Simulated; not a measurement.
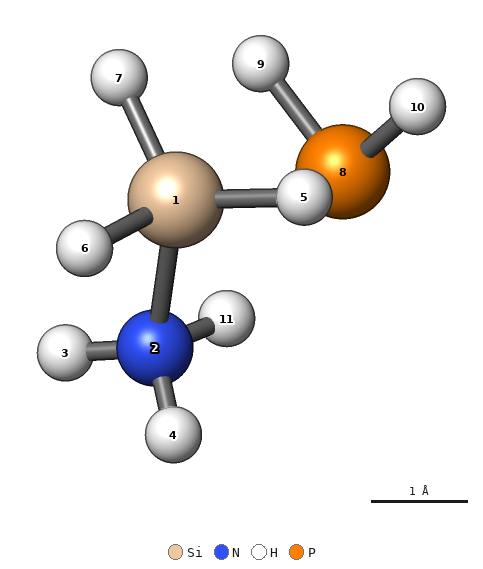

Fig. 1: The input geometry (ball-and-stick view, seen at a tilt; atoms are numbered from 1 in the order of the input). Bond lengths as drawn: H–N 1.03 to 1.10 Å, H–P 1.44 Å, H–Si 1.49 to 1.52 Å and N–Si 1.93 Å.

**SiPNH8: molecular dynamics (part 1 of 3)**

SiPNH8, computed with RKS revPBE/6-31G*.

It belongs to a series of runs on one base structure; here: dynamics from the highest image of the converged band. Figures and captions count atoms from 1; the log counts them from 0 in places.

### The input
```yaml
crystal:
  periodic: [false, false, false]
  atoms:
    - { symbol: Si, position_ang: [0.077264, -0.005398, 0.096691] }
    - { symbol: "N", position_ang: [0.112796, -0.086333, 2.028659] }
    - { symbol: H, position_ang: [-0.814163, -0.27923, 2.442188] }
    - { symbol: H, position_ang: [0.507026, 0.752291, 2.491458] }
    - { symbol: H, position_ang: [1.417542, 0.307758, -0.469089] }
    - { symbol: H, position_ang: [-0.703337, 1.294638, 0.05518] }
    - { symbol: H, position_ang: [-0.782055, -0.998109, -0.606496] }
    - { symbol: P, position_ang: [1.592952, -2.639973, 1.092129] }
    - { symbol: H, position_ang: [0.515679, -3.311612, 0.413227] }
    - { symbol: H, position_ang: [2.272528, -2.298301, -0.128467] }
    - { symbol: H, position_ang: [0.748668, -0.986933, 2.087518] }
basis:
  gaussian: { orbitals: "6-31G*" }
hamiltonian:
  xc: revpbe
md:
  timestep: 0.5
  n_steps: 200
  ensemble: nve
  temperature: 100.0
  initial_velocities: maxwell_boltzmann
  seed: 4632
```

Hardware: 1 thread of Arm Neoverse V1, 24 GiB of memory available, shared host.

Launched with:
```bash
dft run input.yaml --threads 1 --pin off --max-ram 2048MiB --backend cpu --events-out ev --progress --plain --runs-dir out
```

### The program's output
```
Engine: dft, aarch64-unknown-linux-gnu
Functional definition: revPBE
  parameter kappa = 1.245
  parameter beta = 0.06672455060314922
  exchange = pbe_x(kappa = kappa, mu = beta*pi^2/3)
  correlation = pbe_c(beta = beta)
964 factors; their error is unknown
mean field evaluation 1: about -18774.9981 eV, gradient 4.7e1 eV
mean field evaluation 2: about -18767.2063 eV, gradient 7.2e1 eV
mean field evaluation 4: about -18780.0094 eV, gradient 2.7e0 eV
mean field evaluation 8: about -18779.9796 eV, gradient 1.6e-1 eV
mean field evaluation 16: about -18779.9797 eV, gradient 5.0e-6 eV
mean field -18779.97965822 eV, -690.1515229122 hartree, gradient 5.1e-6 eV, S^2 0.000000; 0 other end points of the search recorded, 0 dependent functions left out
the calculation of the forces begins
reference -18779.97970390 eV, -690.1515245909 hartree; 22, 22 occupied and 47, 47 virtual orbitals, 964 factors
md step     0: t =     0.00 fs  T =   100.0 K  F+E_penalty+E_count = -18779.97965822 eV  E_kin = 0.116334 eV  conserved = -18779.86332422 eV  (27 SCF iters)
these checks for a lower state are left out or cut short: starts, cluster_reference, orbital_swaps, neighbouring_geometries, increment
964 factors; their error is unknown
mean field -18779.97765543 eV, -690.1514493109 hartree, gradient 1.8e-5 eV, S^2 0.000000; 0 other end points of the search recorded, 0 dependent functions left out
the calculation of the forces begins
reference -18779.97770107 eV, -690.1514509884 hartree; 22, 22 occupied and 47, 47 virtual orbitals, 964 factors
md step     1: t =     0.50 fs  T =    98.3 K  F+E_penalty+E_count = -18779.97765543 eV  E_kin = 0.114350 eV  conserved = -18779.86330577 eV  (29 SCF iters)
[... from here on the SCF iterations and repeated set-up lines of each step are left out, up to the last step ...]
md step     2: t =     1.00 fs  T =    93.4 K  F+E_penalty+E_count = -18779.97193266 eV  E_kin = 0.108677 eV  conserved = -18779.86325529 eV  (30 SCF iters)
md step     3: t =     1.50 fs  T =    86.0 K  F+E_penalty+E_count = -18779.96328631 eV  E_kin = 0.100103 eV  conserved = -18779.86318323 eV  (30 SCF iters)
md step     4: t =     2.00 fs  T =    77.2 K  F+E_penalty+E_count = -18779.95285698 eV  E_kin = 0.089754 eV  conserved = -18779.86310279 eV  (30 SCF iters)
md step     5: t =     2.50 fs  T =    67.8 K  F+E_penalty+E_count = -18779.94191855 eV  E_kin = 0.078891 eV  conserved = -18779.86302766 eV  (30 SCF iters)
md step     6: t =     3.00 fs  T =    59.0 K  F+E_penalty+E_count = -18779.93166309 eV  E_kin = 0.068694 eV  conserved = -18779.86296894 eV  (23 SCF iters)
md step     7: t =     3.50 fs  T =    51.7 K  F+E_penalty+E_count = -18779.92302434 eV  E_kin = 0.060091 eV  conserved = -18779.86293346 eV  (23 SCF iters)
md step     8: t =     4.00 fs  T =    46.1 K  F+E_penalty+E_count = -18779.91656896 eV  E_kin = 0.053646 eV  conserved = -18779.86292299 eV  (23 SCF iters)
md step     9: t =     4.50 fs  T =    42.6 K  F+E_penalty+E_count = -18779.91246885 eV  E_kin = 0.049534 eV  conserved = -18779.86293439 eV  (23 SCF iters)
md step    10: t =     5.00 fs  T =    40.9 K  F+E_penalty+E_count = -18779.91054977 eV  E_kin = 0.047589 eV  conserved = -18779.86296110 eV  (23 SCF iters)
md step    11: t =     5.50 fs  T =    40.7 K  F+E_penalty+E_count = -18779.91039355 eV  E_kin = 0.047398 eV  conserved = -18779.86299538 eV  (23 SCF iters)
md step    12: t =     6.00 fs  T =    41.6 K  F+E_penalty+E_count = -18779.91145952 eV  E_kin = 0.048429 eV  conserved = -18779.86303040 eV  (22 SCF iters)
md step    13: t =     6.50 fs  T =    43.1 K  F+E_penalty+E_count = -18779.91319131 eV  E_kin = 0.050129 eV  conserved = -18779.86306221 eV  (22 SCF iters)
md step    14: t =     7.00 fs  T =    44.7 K  F+E_penalty+E_count = -18779.91508450 eV  E_kin = 0.051996 eV  conserved = -18779.86308890 eV  (30 SCF iters)
md step    15: t =     7.50 fs  T =    46.1 K  F+E_penalty+E_count = -18779.91671690 eV  E_kin = 0.053607 eV  conserved = -18779.86311010 eV  (30 SCF iters)
md step    16: t =     8.00 fs  T =    47.0 K  F+E_penalty+E_count = -18779.91775783 eV  E_kin = 0.054633 eV  conserved = -18779.86312470 eV  (29 SCF iters)
md step    17: t =     8.50 fs  T =    47.2 K  F+E_penalty+E_count = -18779.91798507 eV  E_kin = 0.054855 eV  conserved = -18779.86313047 eV  (29 SCF iters)
md step    18: t =     9.00 fs  T =    46.6 K  F+E_penalty+E_count = -18779.91732171 eV  E_kin = 0.054198 eV  conserved = -18779.86312404 eV  (29 SCF iters)
md step    19: t =     9.50 fs  T =    45.4 K  F+E_penalty+E_count = -18779.91588491 eV  E_kin = 0.052781 eV  conserved = -18779.86310343 eV  (29 SCF iters)
md step    20: t =    10.00 fs  T =    43.8 K  F+E_penalty+E_count = -18779.91401305 eV  E_kin = 0.050943 eV  conserved = -18779.86307019 eV  (28 SCF iters)
md step    21: t =    10.50 fs  T =    42.3 K  F+E_penalty+E_count = -18779.91223770 eV  E_kin = 0.049207 eV  conserved = -18779.86303061 eV  (29 SCF iters)
md step    22: t =    11.00 fs  T =    41.4 K  F+E_penalty+E_count = -18779.91118484 eV  E_kin = 0.048190 eV  conserved = -18779.86299449 eV  (29 SCF iters)
md step    23: t =    11.50 fs  T =    41.6 K  F+E_penalty+E_count = -18779.91142260 eV  E_kin = 0.048450 eV  conserved = -18779.86297230 eV  (29 SCF iters)
md step    24: t =    12.00 fs  T =    43.3 K  F+E_penalty+E_count = -18779.91329851 eV  E_kin = 0.050327 eV  conserved = -18779.86297184 eV  (29 SCF iters)
md step    25: t =    12.50 fs  T =    46.3 K  F+E_penalty+E_count = -18779.91681802 eV  E_kin = 0.053822 eV  conserved = -18779.86299560 eV  (29 SCF iters)
md step    26: t =    13.00 fs  T =    50.3 K  F+E_penalty+E_count = -18779.92160508 eV  E_kin = 0.058565 eV  conserved = -18779.86303990 eV  (29 SCF iters)
md step    27: t =    13.50 fs  T =    54.9 K  F+E_penalty+E_count = -18779.92695994 eV  E_kin = 0.063865 eV  conserved = -18779.86309543 eV  (30 SCF iters)
md step    28: t =    14.00 fs  T =    59.2 K  F+E_penalty+E_count = -18779.93200343 eV  E_kin = 0.068854 eV  conserved = -18779.86314993 eV  (30 SCF iters)
md step    29: t =    14.50 fs  T =    62.5 K  F+E_penalty+E_count = -18779.93587171 eV  E_kin = 0.072681 eV  conserved = -18779.86319051 eV  (30 SCF iters)
md step    30: t =    15.00 fs  T =    64.2 K  F+E_penalty+E_count = -18779.93791745 eV  E_kin = 0.074710 eV  conserved = -18779.86320722 eV  (30 SCF iters)
md step    31: t =    15.50 fs  T =    64.2 K  F+E_penalty+E_count = -18779.93786724 eV  E_kin = 0.074671 eV  conserved = -18779.86319578 eV  (30 SCF iters)
md step    32: t =    16.00 fs  T =    62.5 K  F+E_penalty+E_count = -18779.93589321 eV  E_kin = 0.072735 eV  conserved = -18779.86315810 eV  (30 SCF iters)
md step    33: t =    16.50 fs  T =    59.7 K  F+E_penalty+E_count = -18779.93257807 eV  E_kin = 0.069475 eV  conserved = -18779.86310342 eV  (30 SCF iters)
md step    34: t =    17.00 fs  T =    56.5 K  F+E_penalty+E_count = -18779.92877215 eV  E_kin = 0.065727 eV  conserved = -18779.86304551 eV  (30 SCF iters)
md step    35: t =    17.50 fs  T =    53.6 K  F+E_penalty+E_count = -18779.92537977 eV  E_kin = 0.062381 eV  conserved = -18779.86299863 eV  (23 SCF iters)
md step    36: t =    18.00 fs  T =    51.7 K  F+E_penalty+E_count = -18779.92313575 eV  E_kin = 0.060162 eV  conserved = -18779.86297341 eV  (23 SCF iters)
md step    37: t =    18.50 fs  T =    51.1 K  F+E_penalty+E_count = -18779.92243865 eV  E_kin = 0.059465 eV  conserved = -18779.86297376 eV  (23 SCF iters)
md step    38: t =    19.00 fs  T =    51.8 K  F+E_penalty+E_count = -18779.92328775 eV  E_kin = 0.060291 eV  conserved = -18779.86299626 eV  (23 SCF iters)
md step    39: t =    19.50 fs  T =    53.6 K  F+E_penalty+E_count = -18779.92533168 eV  E_kin = 0.062299 eV  conserved = -18779.86303316 eV  (30 SCF iters)
md step    40: t =    20.00 fs  T =    55.8 K  F+E_penalty+E_count = -18779.92799291 eV  E_kin = 0.064918 eV  conserved = -18779.86307456 eV  (28 SCF iters)
md step    41: t =    20.50 fs  T =    58.0 K  F+E_penalty+E_count = -18779.93061954 eV  E_kin = 0.067507 eV  conserved = -18779.86311231 eV  (30 SCF iters)
md step    42: t =    21.00 fs  T =    59.7 K  F+E_penalty+E_count = -18779.93261363 eV  E_kin = 0.069472 eV  conserved = -18779.86314143 eV  (30 SCF iters)
md step    43: t =    21.50 fs  T =    60.5 K  F+E_penalty+E_count = -18779.93351189 eV  E_kin = 0.070352 eV  conserved = -18779.86316032 eV  (30 SCF iters)
md step    44: t =    22.00 fs  T =    60.0 K  F+E_penalty+E_count = -18779.93301676 eV  E_kin = 0.069848 eV  conserved = -18779.86316915 eV  (30 SCF iters)
md step    45: t =    22.50 fs  T =    58.3 K  F+E_penalty+E_count = -18779.93099533 eV  E_kin = 0.067827 eV  conserved = -18779.86316850 eV  (30 SCF iters)
md step    46: t =    23.00 fs  T =    55.3 K  F+E_penalty+E_count = -18779.92746674 eV  E_kin = 0.064307 eV  conserved = -18779.86315925 eV  (30 SCF iters)
md step    47: t =    23.50 fs  T =    51.1 K  F+E_penalty+E_count = -18779.92259117 eV  E_kin = 0.059450 eV  conserved = -18779.86314123 eV  (30 SCF iters)
md step    48: t =    24.00 fs  T =    46.0 K  F+E_penalty+E_count = -18779.91666970 eV  E_kin = 0.053556 eV  conserved = -18779.86311408 eV  (30 SCF iters)
md step    49: t =    24.50 fs  T =    40.5 K  F+E_penalty+E_count = -18779.91014817 eV  E_kin = 0.047070 eV  conserved = -18779.86307791 eV  (30 SCF iters)
md step    50: t =    25.00 fs  T =    34.9 K  F+E_penalty+E_count = -18779.90361338 eV  E_kin = 0.040579 eV  conserved = -18779.86303431 eV  (30 SCF iters)
md step    51: t =    25.50 fs  T =    29.9 K  F+E_penalty+E_count = -18779.89776611 eV  E_kin = 0.034779 eV  conserved = -18779.86298717 eV  (23 SCF iters)
md step    52: t =    26.00 fs  T =    26.1 K  F+E_penalty+E_count = -18779.89335824 eV  E_kin = 0.030415 eV  conserved = -18779.86294303 eV  (23 SCF iters)
md step    53: t =    26.50 fs  T =    24.2 K  F+E_penalty+E_count = -18779.89109008 eV  E_kin = 0.028180 eV  conserved = -18779.86291020 eV  (23 SCF iters)
md step    54: t =    27.00 fs  T =    24.6 K  F+E_penalty+E_count = -18779.89147960 eV  E_kin = 0.028582 eV  conserved = -18779.86289714 eV  (23 SCF iters)
md step    55: t =    27.50 fs  T =    27.4 K  F+E_penalty+E_count = -18779.89473087 eV  E_kin = 0.031821 eV  conserved = -18779.86290980 eV  (23 SCF iters)
md step    56: t =    28.00 fs  T =    32.4 K  F+E_penalty+E_count = -18779.90064177 eV  E_kin = 0.037693 eV  conserved = -18779.86294926 eV  (23 SCF iters)
md step    57: t =    28.50 fs  T =    39.2 K  F+E_penalty+E_count = -18779.90858945 eV  E_kin = 0.045580 eV  conserved = -18779.86300983 eV  (23 SCF iters)
md step    58: t =    29.00 fs  T =    46.9 K  F+E_penalty+E_count = -18779.91761678 eV  E_kin = 0.054536 eV  conserved = -18779.86308050 eV  (23 SCF iters)
md step    59: t =    29.50 fs  T =    54.5 K  F+E_penalty+E_count = -18779.92660619 eV  E_kin = 0.063459 eV  conserved = -18779.86314709 eV  (23 SCF iters)
md step    60: t =    30.00 fs  T =    61.3 K  F+E_penalty+E_count = -18779.93450050 eV  E_kin = 0.071304 eV  conserved = -18779.86319685 eV  (30 SCF iters)
md step    61: t =    30.50 fs  T =    66.4 K  F+E_penalty+E_count = -18779.94050615 eV  E_kin = 0.077285 eV  conserved = -18779.86322110 eV  (28 SCF iters)
md step    62: t =    31.00 fs  T =    69.6 K  F+E_penalty+E_count = -18779.94422653 eV  E_kin = 0.081008 eV  conserved = -18779.86321827 eV  (30 SCF iters)
md step    63: t =    31.50 fs  T =    70.9 K  F+E_penalty+E_count = -18779.94569079 eV  E_kin = 0.082498 eV  conserved = -18779.86319305 eV  (30 SCF iters)
md step    64: t =    32.00 fs  T =    70.6 K  F+E_penalty+E_count = -18779.94528342 eV  E_kin = 0.082129 eV  conserved = -18779.86315448 eV  (30 SCF iters)
md step    65: t =    32.50 fs  T =    69.2 K  F+E_penalty+E_count = -18779.94360412 eV  E_kin = 0.080491 eV  conserved = -18779.86311296 eV  (30 SCF iters)
md step    66: t =    33.00 fs  T =    67.2 K  F+E_penalty+E_count = -18779.94130326 eV  E_kin = 0.078226 eV  conserved = -18779.86307772 eV  (30 SCF iters)
md step    67: t =    33.50 fs  T =    65.2 K  F+E_penalty+E_count = -18779.93893585 eV  E_kin = 0.075881 eV  conserved = -18779.86305454 eV  (30 SCF iters)
md step    68: t =    34.00 fs  T =    63.5 K  F+E_penalty+E_count = -18779.93686736 eV  E_kin = 0.073822 eV  conserved = -18779.86304540 eV  (30 SCF iters)
md step    69: t =    34.50 fs  T =    62.1 K  F+E_penalty+E_count = -18779.93524437 eV  E_kin = 0.072196 eV  conserved = -18779.86304787 eV  (30 SCF iters)
md step    70: t =    35.00 fs  T =    61.0 K  F+E_penalty+E_count = -18779.93402976 eV  E_kin = 0.070973 eV  conserved = -18779.86305676 eV  (30 SCF iters)
md step    71: t =    35.50 fs  T =    60.2 K  F+E_penalty+E_count = -18779.93308315 eV  E_kin = 0.070017 eV  conserved = -18779.86306624 eV  (30 SCF iters)
md step    72: t =    36.00 fs  T =    59.5 K  F+E_penalty+E_count = -18779.93225643 eV  E_kin = 0.069185 eV  conserved = -18779.86307125 eV  (30 SCF iters)
md step    73: t =    36.50 fs  T =    58.8 K  F+E_penalty+E_count = -18779.93147325 eV  E_kin = 0.068404 eV  conserved = -18779.86306917 eV  (30 SCF iters)
md step    74: t =    37.00 fs  T =    58.2 K  F+E_penalty+E_count = -18779.93076565 eV  E_kin = 0.067704 eV  conserved = -18779.86306158 eV  (30 SCF iters)
md step    75: t =    37.50 fs  T =    57.8 K  F+E_penalty+E_count = -18779.93025382 eV  E_kin = 0.067201 eV  conserved = -18779.86305235 eV  (29 SCF iters)
md step    76: t =    38.00 fs  T =    57.6 K  F+E_penalty+E_count = -18779.93008588 eV  E_kin = 0.067040 eV  conserved = -18779.86304603 eV  (23 SCF iters)
md step    77: t =    38.50 fs  T =    57.9 K  F+E_penalty+E_count = -18779.93036785 eV  E_kin = 0.067323 eV  conserved = -18779.86304522 eV  (23 SCF iters)
md step    78: t =    39.00 fs  T =    58.5 K  F+E_penalty+E_count = -18779.93112191 eV  E_kin = 0.068072 eV  conserved = -18779.86304943 eV  (23 SCF iters)
md step    79: t =    39.50 fs  T =    59.5 K  F+E_penalty+E_count = -18779.93229282 eV  E_kin = 0.069237 eV  conserved = -18779.86305542 eV  (23 SCF iters)
md step    80: t =    40.00 fs  T =    60.8 K  F+E_penalty+E_count = -18779.93379663 eV  E_kin = 0.070737 eV  conserved = -18779.86305938 eV  (23 SCF iters)
md step    81: t =    40.50 fs  T =    62.3 K  F+E_penalty+E_count = -18779.93558005 eV  E_kin = 0.072521 eV  conserved = -18779.86305864 eV  (28 SCF iters)
md step    82: t =    41.00 fs  T =    64.1 K  F+E_penalty+E_count = -18779.93765869 eV  E_kin = 0.074605 eV  conserved = -18779.86305390 eV  (29 SCF iters)
md step    83: t =    41.50 fs  T =    66.2 K  F+E_penalty+E_count = -18779.94010992 eV  E_kin = 0.077062 eV  conserved = -18779.86304821 eV  (29 SCF iters)
md step    84: t =    42.00 fs  T =    68.8 K  F+E_penalty+E_count = -18779.94302642 eV  E_kin = 0.079981 eV  conserved = -18779.86304585 eV  (29 SCF iters)
md step    85: t =    42.50 fs  T =    71.7 K  F+E_penalty+E_count = -18779.94645033 eV  E_kin = 0.083400 eV  conserved = -18779.86305029 eV  (29 SCF iters)
md step    86: t =    43.00 fs  T =    75.0 K  F+E_penalty+E_count = -18779.95031724 eV  E_kin = 0.087254 eV  conserved = -18779.86306312 eV  (29 SCF iters)
md step    87: t =    43.50 fs  T =    78.5 K  F+E_penalty+E_count = -18779.95443137 eV  E_kin = 0.091348 eV  conserved = -18779.86308293 eV  (29 SCF iters)
md step    88: t =    44.00 fs  T =    82.0 K  F+E_penalty+E_count = -18779.95848343 eV  E_kin = 0.095377 eV  conserved = -18779.86310617 eV  (29 SCF iters)
```

Time and hardware: the revPBE/6-31G* dynamics run behind this (11 atoms in its input) took 8.1 min of wall time on one thread of Arm Neoverse V1. The machine was shared, so the time is rough. The program was a development build.
